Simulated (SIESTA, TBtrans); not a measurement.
# Green-function transport: 1,2-ethanediamine between adatoms on two Cu(111) faces, 3 x 3 cell, first of a series, part 2 of 3

Aim: the trend of the conductance over a series that starts from 1,2-ethanediamine between adatoms on two Cu(111) faces, 3 x 3 cell. The current runs along the third cell vector; the first and last atoms are layers of the leads.

SIESTA 5.4.2 and TBtrans 5.4.2; PBE, numerical atomic orbitals (SZP), PseudoDojo norm-conserving files converted to PSML; Green functions with half-infinite leads (the session's first sound run).

So far. Step 2 (Bulk run of the lead): SIESTA lists orbital radii in bohr. The longest on the lead's atoms, 6.29 bohr, is 3.33 Å, so two such orbitals overlap up to 6.66 Å; the nearest atoms of layers two apart are 8.54 Å apart. The projectors of the pseudopotentials let the Hamiltonian reach a little farther than the overlap.

In doubt: a PseudoDojo file used here is known to give poor structures and forces, which bears on pressures, cells, forces and phonons.

### Step 3. Self-consistent junction, 0 V, 86 atoms, case carbon atoms 2

This step: PBE, numerical atomic orbitals (SZP), PseudoDojo norm-conserving files converted to PSML; periodic run of the junction (SIESTA 5.4.2).

The junction runs as a periodic cell, and its Hamiltonian is saved for the transmission.

File DEV.fdf:

```
SystemLabel DEV
NumberOfAtoms 86
NumberOfSpecies 4
%block ChemicalSpeciesLabel
  1 29 Cu
  2 7 N
  3 1 H
  4 6 C
%endblock ChemicalSpeciesLabel
LatticeConstant 1.0 Ang
%block LatticeVectors
  7.721606 0.000000 0.000000
  3.860803 6.687107 0.000000
  0.000000 0.000000 25.956484
%endblock LatticeVectors
AtomicCoordinatesFormat Ang
%block AtomicCoordinatesAndAtomicSpecies
  0.000000 0.000000 1.050777 1
  1.286934 2.229036 1.050777 1
  2.573869 4.458071 1.050777 1
  2.573869 0.000000 1.050777 1
  3.860803 2.229036 1.050777 1
  5.147737 4.458071 1.050777 1
  5.147737 0.000000 1.050777 1
  6.434672 2.229036 1.050777 1
  7.721606 4.458071 1.050777 1
  1.286934 0.743012 3.152332 1
  2.573869 2.972048 3.152332 1
  3.860803 5.201083 3.152332 1
  3.860803 0.743012 3.152332 1
  5.147737 2.972048 3.152332 1
  6.434672 5.201083 3.152332 1
  6.434672 0.743012 3.152332 1
  7.721606 2.972048 3.152332 1
  9.008540 5.201083 3.152332 1
  2.573869 1.486024 5.253887 1
  3.860803 3.715059 5.253887 1
  5.147737 5.944095 5.253887 1
  5.147737 1.486024 5.253887 1
  6.434672 3.715059 5.253887 1
  7.721606 5.944095 5.253887 1
  7.721606 1.486024 5.253887 1
  9.008540 3.715059 5.253887 1
  10.295475 5.944095 5.253887 1
  3.860803 2.229036 7.145287 1
  3.426080 1.978040 9.050256 2
  2.487816 2.375766 9.090371 3
  3.301428 0.966610 9.090377 3
  4.315964 3.509807 10.154554 3
  5.197564 1.982886 10.154564 3
  4.195142 2.422082 10.210647 4
  3.526456 2.036014 11.542727 4
  3.405615 0.948292 11.598814 3
  2.524042 2.475226 11.598815 3
  5.233787 2.082299 12.662998 3
  4.420187 3.491465 12.663010 3
  4.295526 2.480036 12.703119 2
  3.860803 2.229036 14.608087 1
  1.286934 0.743012 16.499487 1
  2.573869 2.972048 16.499487 1
  3.860803 5.201083 16.499487 1
  3.860803 0.743012 16.499487 1
  5.147737 2.972048 16.499487 1
  6.434672 5.201083 16.499487 1
  6.434672 0.743012 16.499487 1
  7.721606 2.972048 16.499487 1
  9.008540 5.201083 16.499487 1
  2.573869 1.486024 18.601042 1
  3.860803 3.715059 18.601042 1
  5.147737 5.944095 18.601042 1
  5.147737 1.486024 18.601042 1
  6.434672 3.715059 18.601042 1
  7.721606 5.944095 18.601042 1
  7.721606 1.486024 18.601042 1
  9.008540 3.715059 18.601042 1
  10.295475 5.944095 18.601042 1
  0.000000 0.000000 20.702597 1
  1.286934 2.229036 20.702597 1
  2.573869 4.458071 20.702597 1
  2.573869 0.000000 20.702597 1
  3.860803 2.229036 20.702597 1
  5.147737 4.458071 20.702597 1
  5.147737 0.000000 20.702597 1
  6.434672 2.229036 20.702597 1
  7.721606 4.458071 20.702597 1
  1.286934 0.743012 22.804152 1
  2.573869 2.972048 22.804152 1
  3.860803 5.201083 22.804152 1
  3.860803 0.743012 22.804152 1
  5.147737 2.972048 22.804152 1
  6.434672 5.201083 22.804152 1
  6.434672 0.743012 22.804152 1
  7.721606 2.972048 22.804152 1
  9.008540 5.201083 22.804152 1
  2.573869 1.486024 24.905707 1
  3.860803 3.715059 24.905707 1
  5.147737 5.944095 24.905707 1
  5.147737 1.486024 24.905707 1
  6.434672 3.715059 24.905707 1
  7.721606 5.944095 24.905707 1
  7.721606 1.486024 24.905707 1
  9.008540 3.715059 24.905707 1
  10.295475 5.944095 24.905707 1
%endblock AtomicCoordinatesAndAtomicSpecies
XC.Functional GGA
XC.Authors PBE
PAO.BasisSize SZP
PAO.EnergyShift 0.01 Ry
PAO.SplitNorm 0.15
Mesh.Cutoff 300 Ry
ElectronicTemperature 300 K
Spin non-polarized
MaxSCFIterations 200
SCF.MustConverge true
SCF.DM.Tolerance 0.0001
SCF.H.Tolerance 0.001 eV
SCF.Mixer.Method Pulay
SCF.Mixer.Weight 0.05
SCF.Mixer.History 10
WriteMullikenPop 1
%block kgrid.MonkhorstPack
  4 0 0 0.0
  0 4 0 0.0
  0 0 2 0.0
%endblock kgrid.MonkhorstPack
%block TS.Elecs
  Left
  Right
%endblock TS.Elecs
%block TS.Elec.Left
  HS ELEC.TSHS
  chemical-potential Left
  semi-inf-direction -A3
  electrode-position 1
  bulk false
  Eta 0.0001 eV
  Out-of-core true
  tbt.Out-of-core false
%endblock TS.Elec.Left
%block TS.Elec.Right
  HS ELEC.TSHS
  chemical-potential Right
  semi-inf-direction +A3
  electrode-position end -1
  bulk false
  Eta 0.0001 eV
  Out-of-core true
  tbt.Out-of-core false
%endblock TS.Elec.Right
%block TS.ChemPots
  Left
  Right
%endblock TS.ChemPots
%block TS.ChemPot.Left
  mu V/2
  contour.eq
    begin
      C-Left
      T-Left
    end
%endblock TS.ChemPot.Left
%block TS.Contour.C-Left
  part circle
  from -130.0 eV + V/2 to -10 kT + V/2
  points 40
  method g-legendre
%endblock TS.Contour.C-Left
%block TS.Contour.T-Left
  part tail
  from prev to inf
  points 10
  method g-fermi
%endblock TS.Contour.T-Left
%block TS.ChemPot.Right
  mu -V/2
  contour.eq
    begin
      C-Right
      T-Right
    end
%endblock TS.ChemPot.Right
%block TS.Contour.C-Right
  part circle
  from -130.0 eV - V/2 to -10 kT - V/2
  points 40
  method g-legendre
%endblock TS.Contour.C-Right
%block TS.Contour.T-Right
  part tail
  from prev to inf
  points 10
  method g-fermi
%endblock TS.Contour.T-Right
TS.Elecs.Neglect.Principal true
TS.Contours.Eq.Pole 2.5 eV
%block TS.Contours.nEq
  neq
%endblock TS.Contours.nEq
%block TS.Contour.nEq.neq
  part line
  from -|V|/2 - 5 kT to |V|/2 + 5 kT
  delta 0.02 eV
  method mid-rule
%endblock TS.Contour.nEq.neq
SaveElectrostaticPotential true
DM.UseSaveDM true
SolutionMethod diagon
TS.HS.Save true
```

On the command line:

```bash
$ OMP_NUM_THREADS=1 mpirun -n 4 siesta DEV.fdf > s0.scf0.out
```

What it wrote:

```text
[set-up: chosen lines alone; mixer, timer, moment and ruler lines and repeats of a warning are left out throughout]
                           *  WELCOME TO SIESTA  *
reinit: Reading from file DEV.fdf
reinit: System Label: DEV
Semicore shell(s) with  8 electrons included in the valence for Cu
# WARNING: This information might be incomplete!
siesta: System type = bulk
initatomlists: Number of atoms, orbitals, and projectors:     86  1030  1404
redata: Spin configuration                          = none
redata: Mesh Cutoff                                 =   300.0000 Ry
redata: Max. number of SCF Iter                     =      200
Total number of electrons:  1432.000000
siesta: k-grid: Number of k-points = 23
Attempting to read DM from file... Failed...
InitMesh: MESH = 72 x 72 x 288 = 1492992
InitMesh: Mesh cutoff (required, used) =   300.000   320.398 Ry
[...]
iscf     Eharris(eV)        E_KS(eV)     FreeEng(eV)     dDmax    Ef(eV) dHmax(eV)
   scf:    1  -372776.864146  -379428.787782  -379429.127410  1.116221  3.365062183.985231
   scf:    2  -319512.018841  -364278.695975  -364278.928862  1.810553  2.368383428.039991
   scf:    3  -373421.858500  -381480.071688  -381480.288720  1.828481  1.352762114.137077
   scf:    4  -382030.937045  -382316.745151  -382316.837564  0.251577  0.686526 30.471310
   scf:    5  -382553.744542  -382454.043996  -382454.156088  0.088993  0.234453 18.230653
   scf:    6  -382616.727126  -382597.352984  -382597.448298  0.244750 -1.245099 23.235835
   scf:    7  -382661.453707  -382642.438454  -382642.506188  0.081568 -1.699998 16.556060
   scf:    8  -382700.291102  -382676.856985  -382676.911699  0.075464 -2.006112  6.164647
   scf:    9  -382691.193698  -382689.812276  -382689.887463  0.032331 -1.941853  5.496632
   scf:   10  -382689.222461  -382690.477996  -382690.555726  0.021042 -1.761042  4.986691
   scf:   11  -382691.771781  -382692.552511  -382692.625235  0.013483 -1.640708  1.012588
   scf:   12  -382691.238738  -382692.042524  -382692.112244  0.009685 -1.578047  2.707595
   scf:   13  -382691.183006  -382692.428500  -382692.498220  0.007392 -1.598838  1.782148
   scf:   14  -382692.575574  -382692.703610  -382692.775831  0.006690 -1.539936  0.485942
   scf:   15  -382692.694775  -382692.724370  -382692.798367  0.002391 -1.533443  0.325229
   scf:   16  -382692.741841  -382692.740390  -382692.813771  0.002871 -1.532241  0.065104
   scf:   17  -382692.741041  -382692.741257  -382692.814977  0.000427 -1.535023  0.034124
   scf:   18  -382692.741055  -382692.741317  -382692.814996  0.000520 -1.539266  0.048635
   scf:   19  -382692.740935  -382692.741427  -382692.815304  0.000337 -1.537116  0.042728
   scf:   20  -382692.741730  -382692.741617  -382692.815490  0.000389 -1.540171  0.016959
   scf:   21  -382692.741644  -382692.741636  -382692.815546  0.000203 -1.541317  0.008943
   scf:   22  -382692.741607  -382692.741627  -382692.815587  0.000217 -1.542560  0.004184
   scf:   23  -382692.741634  -382692.741630  -382692.815591  0.000021 -1.542747  0.003409
   scf:   24  -382692.741626  -382692.741629  -382692.815595  0.000047 -1.543171  0.002368
   scf:   25  -382692.741630  -382692.741630  -382692.815596  0.000014 -1.543305  0.001661
   scf:   26  -382692.741633  -382692.741632  -382692.815597  0.000015 -1.543500  0.001287
   scf:   27  -382692.741641  -382692.741636  -382692.815597  0.000018 -1.543733  0.000411
SCF Convergence by DM+H criterion
max |DM_out - DM_in|         :     0.0000182331
max |H_out - H_in|      (eV) :     0.0004111855
SCF cycle converged after 27 iterations
[...]
siesta: E_KS(eV) =          -382692.7416
[...]
Max    2.196089    constrained
[...]
siesta: Final energy (eV):
siesta:  Band Struct. =  -52925.885705
siesta:       Kinetic =  175119.811648
siesta:       Hartree =  881982.648892
siesta:         Edftu =       0.000000
siesta:       Eso     =       0.000000
siesta:    Ext. field =       0.000000
siesta:         Exch. =  -44830.298455
siesta:         Corr. =   -2381.658348
siesta:     Bulk bias =       0.000000
siesta:   Exch.-corr. =  -47211.956803
siesta:  Ion-electron =-1943173.925361
siesta:       Ion-ion =  550590.679988
siesta:       Ekinion =       0.000000
siesta: D3 dispersion =       0.000000
siesta:         Total = -382692.741636
siesta:         Fermi =      -1.543733
[...]
WARNING: BASIS_ENTHALPY and BASIS_HARRIS_ENTHALPY files are deprecated. They will be removed in future releases.
[...]
dhscf: Vacuum level (max, mean) =    1.213955    0.416921 eV
[...]
Job completed
Job completed
```

It took 16 min on 4 MPI ranks of Arm Neoverse V1, shared host; peak memory 1.4 GiB.

This step gave:

| Property | Result |
| --- | --- |
| free energy | -382692.8156 eV |
| Fermi energy | -1.544 eV |
| orbitals | 1030 |

This run is periodic; the leads' self-energies come in only at the next step. The largest force on an atom between the electrode layers is 2.3 eV/Å, so this geometry lies well off its minimum at this level.

### Step 4. Transmission at zero bias, 86 atoms, case carbon atoms 2

This step: PBE, numerical atomic orbitals (SZP), PseudoDojo norm-conserving files converted to PSML; Hamiltonian of the periodic cell between leads' self-energies (TBtrans 5.4.2).

With the Hamiltonian fixed, the transmission follows on an energy grid along the real axis; no further self-consistency is needed.

File TBT.fdf:

```
TS.Voltage 0 eV
TBT.HS DEV.TSHS
%block TBT.k
  4 0 0 0.0
  0 4 0 0.0
  0 0 1 0.0
%endblock TBT.k
%block TBT.Contour.line
  from -1.02 eV to 1.02 eV
  delta 0.04 eV
  method mid-rule
%endblock TBT.Contour.line
TBT.T.Bulk true
TBT.DOS.Gf true
TBT.T.Eig 3
TBT.Elecs.Eta 0.0001 eV
%include DEV.fdf
```

On the command line:

```bash
$ OMP_NUM_THREADS=1 mpirun -n 4 tbtrans TBT.fdf > s0.tbt0.out
```

What it wrote:

```text
[set-up: chosen lines alone; mixer, timer, moment and ruler lines and repeats of a warning are left out throughout]
                           *  WELCOME TO TBtrans  *
reinit: Reading from file TBT.fdf
reinit: System Label: DEV
tbt: Number of transport k-points = 10
tbt: Electronic temperature (reference)             =  300.0000 K
tbt: No applied bias
tbt:           >> Electrodes <<
tbt: >> Left
tbt:   Chemical shift                               =    0.000000 eV
tbt:   Electronic temperature                       =  300.000000 K
tbt:   Electrode self-energy imaginary Eta          =  0.1000E-03 eV
tbt: >> Right
tbt:   Chemical shift                               =    0.000000 eV
tbt:   Electronic temperature                       =  300.000000 K
tbt:   Electrode self-energy imaginary Eta          =  0.1000E-03 eV
ts:              >> TBtrans contour <<
 Left principal cell is perfect!
 Right principal cell is perfect!
Region (32): [A]-device
  [ 28 -- 59 ]
  [ 1 -- 27 ]
  [ 28 -- 37 ]
  [ 60 -- 86 ]
  [ 41 -- 59 ]
Region (3): [TRI] device region
tbt: [memory] sum of electrode and sparse: 32.636 MB
tbt: Estimated file size of DEV.TBT.nc: 2.027 MB
[...]
Currents (ensure entire Fermi function window):
Left -> Right, V [V] / I [A]:  0.00000     V /  0.00000     A
Left -> Right, V [V] / P [W]:  0.00000     V /  0.00000     W
```

Elapsed: 9.5 min, on 4 MPI ranks; peak memory 0.42 GiB.

This step gave:

```yaml
transmission_at_the_fermi_level: 0.01956
open_channels_of_the_lead: 7.310
conductance: 0.01593 G₀
```

One spin. Table of transmission by energy, zero at the Fermi level:

```
energy (eV)  transmission
     -1.000       0.00802
     -0.840       0.00810
     -0.680        0.0181
     -0.520       0.00841
     -0.400       0.00865
     -0.240        0.0104
     -0.080        0.0164
     -0.040        0.0247
      0.000        0.0196
      0.080       0.00577
      0.240       0.00575
      0.400       0.00663
      0.520       0.00752
      0.680       0.00907
      0.840        0.0113
      0.880        0.0119
      1.000       0.00527
```

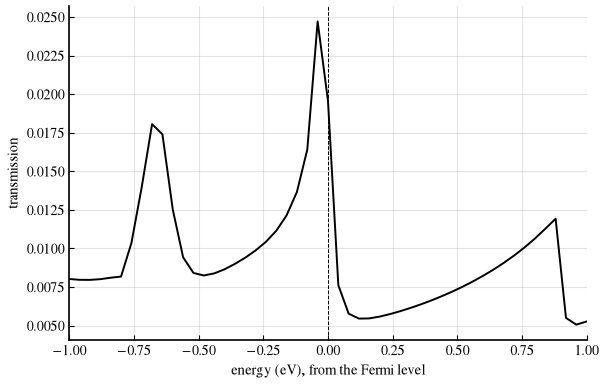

Transmission, plotted against energy.

At the mean Fermi level; k in fractions of b1, b2. Transmission by k:

```
   k1         k2  weight         t
-0.25  -5.90e-19   0.125   0.04147
    0          0  0.0625   1.64e-4
  0.5   1.18e-18  0.0625  0.007694
-0.25       0.25   0.125  0.007855
    0       0.25   0.125   0.04147
 0.25       0.25   0.125   0.03608
  0.5       0.25   0.125  0.008824
-0.25        0.5   0.125  0.008824
    0        0.5  0.0625  0.007694
  0.5        0.5  0.0625  0.008315
```

One spin. The open channels of the lead by energy, zero at the Fermi level:

```
energy (eV)  open channels of the lead
     -1.000                       5.69
     -0.920                       5.69
     -0.800                       5.69
     -0.720                       5.81
     -0.600                       5.81
     -0.520                       5.82
     -0.400                       6.56
     -0.320                       7.30
     -0.200                       7.68
     -0.120                       7.68
      0.000                       7.31
      0.120                       7.31
      0.200                       7.31
      0.320                       7.31
      0.400                       7.31
      0.480                       7.31
      0.600                       7.31
      0.720                       7.31
      0.800                       7.31
      0.880                       7.31
      1.000                       7.31
```

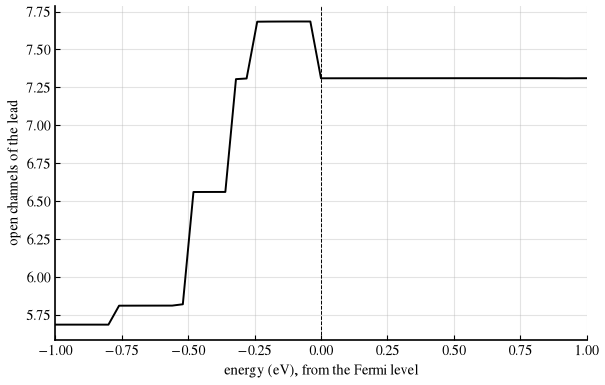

Open channels of the lead, plotted against energy.

Eigenchannel transmission against energy, zero at the Fermi level:

```
energy (eV)  channel 1  channel 2
     -1.000    0.00801     1.1e-5
     -0.880    0.00800     8.1e-6
     -0.760     0.0103     6.7e-6
     -0.640     0.0174     5.8e-6
     -0.520    0.00841     5.0e-6
     -0.400    0.00864     5.2e-6
     -0.280    0.00986     5.4e-6
     -0.160     0.0121     6.5e-6
     -0.040     0.0247     6.8e-6
      0.000     0.0195     7.0e-6
      0.040    0.00761     6.9e-6
      0.160    0.00546     5.2e-6
      0.280    0.00593     4.4e-6
      0.400    0.00663     4.3e-6
      0.520    0.00751     4.4e-6
      0.640    0.00863     4.6e-6
      0.760     0.0101     4.9e-6
      0.880     0.0119     5.8e-6
      1.000    0.00526     4.3e-6
```

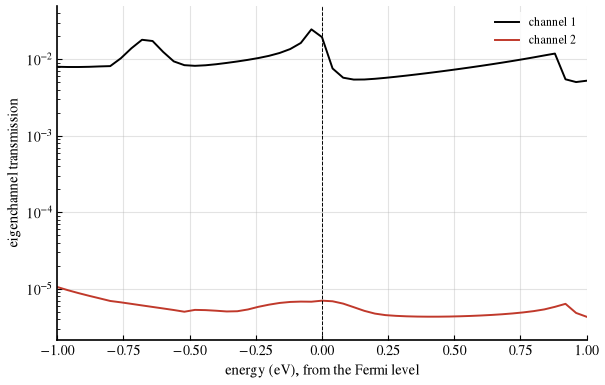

Eigenchannel transmission, plotted against energy.

The conductance is 0.0159 G0. That is a thermal mean; T at the Fermi level itself gives 0.0196 G0, and T(E) is not smooth near it. At the Fermi level one eigenchannel carries it, with T = 0.020 (means over the transverse mesh). By hand: With G0 = 2e²/h = 77.48 µS, G = 0.0159 × 77.48 µS = 1.23 µS, a resistance of 810 kΩ a cell.

### Step 5. The junction at zero bias, 92 atoms, case carbon atoms 4

This step: PBE, numerical atomic orbitals (SZP), PseudoDojo norm-conserving files converted to PSML; periodic run of the junction (SIESTA 5.4.2).

System of this step: 1,4-butanediamine between adatoms on two Cu(111) faces, 3 x 3 cell. The cell holds 92 atoms: 74 Cu, 2 N, 12 H and 4 C. Its edges and angles: a = 7.722 Å, b = 7.722 Å, c = 28.402 Å, α = 90.0°, β = 90.0°, γ = 60.0°. Regions: left electrode layer, 27 atoms (27 Cu); scattering region, 38 atoms (20 Cu, 2 N, 12 H and 4 C); right electrode layer, 27 atoms (27 Cu). The structure's axis is c.

Changed here: carbon atoms 4.

DEV.fdf, as its differences from that of step 3:

```diff
@@ -1,3 +1,3 @@
 SystemLabel DEV
-NumberOfAtoms 86
+NumberOfAtoms 92
 NumberOfSpecies 4
@@ -13,3 +13,3 @@
   3.860803 6.687107 0.000000
-  0.000000 0.000000 25.956484
+  0.000000 0.000000 28.402486
 %endblock LatticeVectors
@@ -45,60 +45,11 @@
   3.860803 2.229036 7.145287 1
-  3.426080 1.978040 9.050256 2
-  2.487816 2.375766 9.090371 3
-  3.301428 0.966610 9.090377 3
-  4.315964 3.509807 10.154554 3
-  5.197564 1.982886 10.154564 3
-  4.195142 2.422082 10.210647 4
-  3.526456 2.036014 11.542727 4
-  3.405615 0.948292 11.598814 3
-  2.524042 2.475226 11.598815 3
-  5.233787 2.082299 12.662998 3
-  4.420187 3.491465 12.663010 3
-  4.295526 2.480036 12.703119 2
-  3.860803 2.229036 14.608087 1
-  1.286934 0.743012 16.499487 1
-  2.573869 2.972048 16.499487 1
-  3.860803 5.201083 16.499487 1
-  3.860803 0.743012 16.499487 1
-  5.147737 2.972048 16.499487 1
-  6.434672 5.201083 16.499487 1
-  6.434672 0.743012 16.499487 1
-  7.721606 2.972048 16.499487 1
-  9.008540 5.201083 16.499487 1
-  2.573869 1.486024 18.601042 1
-  3.860803 3.715059 18.601042 1
-  5.147737 5.944095 18.601042 1
-  5.147737 1.486024 18.601042 1
-  6.434672 3.715059 18.601042 1
-  7.721606 5.944095 18.601042 1
-  7.721606 1.486024 18.601042 1
-  9.008540 3.715059 18.601042 1
-  10.295475 5.944095 18.601042 1
-  0.000000 0.000000 20.702597 1
-  1.286934 2.229036 20.702597 1
-  2.573869 4.458071 20.702597 1
-  2.573869 0.000000 20.702597 1
-  3.860803 2.229036 20.702597 1
-  5.147737 4.458071 20.702597 1
-  5.147737 0.000000 20.702597 1
-  6.434672 2.229036 20.702597 1
-  7.721606 4.458071 20.702597 1
-  1.286934 0.743012 22.804152 1
-  2.573869 2.972048 22.804152 1
-  3.860803 5.201083 22.804152 1
-  3.860803 0.743012 22.804152 1
-  5.147737 2.972048 22.804152 1
-  6.434672 5.201083 22.804152 1
-  6.434672 0.743012 22.804152 1
-  7.721606 2.972048 22.804152 1
-  9.008540 5.201083 22.804152 1
-  2.573869 1.486024 24.905707 1
-  3.860803 3.715059 24.905707 1
-  5.147737 5.944095 24.905707 1
-  5.147737 1.486024 24.905707 1
-  6.434672 3.715059 24.905707 1
-  7.721606 5.944095 24.905707 1
-  7.721606 1.486024 24.905707 1
-  9.008540 3.715059 24.905707 1
-  10.295475 5.944095 24.905707 1
+  3.372240 1.946963 9.032779 2
+  2.434539 2.345193 9.071289 3
+[... 56 atom lines left out ...]
+  5.147737 1.486024 27.351708 1
+  6.434672 3.715059 27.351708 1
+  7.721606 5.944095 27.351708 1
+  7.721606 1.486024 27.351708 1
+  9.008540 3.715059 27.351708 1
+  10.295475 5.944095 27.351708 1
 %endblock AtomicCoordinatesAndAtomicSpecies
```

Atom lines that are left out differ too.

On the command line:

```bash
$ OMP_NUM_THREADS=1 mpirun -n 4 siesta DEV.fdf > s1.scf0.out
```

What it wrote:

```text
[...]
initatomlists: Number of atoms, orbitals, and projectors:     92  1064  1440
siesta: k-grid: Number of k-points = 23
Attempting to read DM from file... Failed...
InitMesh: MESH = 72 x 72 x 300 = 1555200
[...]
iscf     Eharris(eV)        E_KS(eV)     FreeEng(eV)     dDmax    Ef(eV) dHmax(eV)
[...]
scf:   25  -383081.176215  -383081.176196  -383081.249582  0.000149 -1.526356  0.009253
   scf:   26  -383081.176174  -383081.176188  -383081.249614  0.000246 -1.527652  0.004614
   scf:   27  -383081.176141  -383081.176165  -383081.249619  0.000109 -1.528040  0.001335
   scf:   28  -383081.176167  -383081.176166  -383081.249619  0.000004 -1.528089  0.000715
[...]
SCF Convergence by DM+H criterion
max |DM_out - DM_in|         :     0.0000040348
max |H_out - H_in|      (eV) :     0.0007153054
SCF cycle converged after 28 iterations
siesta:         Total = -383081.176166
siesta:         Fermi =      -1.528089
dhscf: Vacuum level (max, mean) =    1.170981    0.136959 eV
Job completed
```

The job ended after 17 min (4 MPI ranks; peak memory 1.4 GiB).

The largest force on an atom between the electrode layers is 2.5 eV/Å, so this geometry lies well off its minimum at this level.

(Continued in part 3 of 3.)

[Logs are printed without paths, hosts, clocks, repeated set-up lines and the standing remarks that a program may print on its own settings, such as how far it seeks lower states.]

[Hosts, paths, dates, database ids (printed as entryN), source tags and the programs' standing remarks are cut or masked in the printed files.]

[The hand estimate by Mott's formula is printed only where it lies within 25 % of the full integral.]
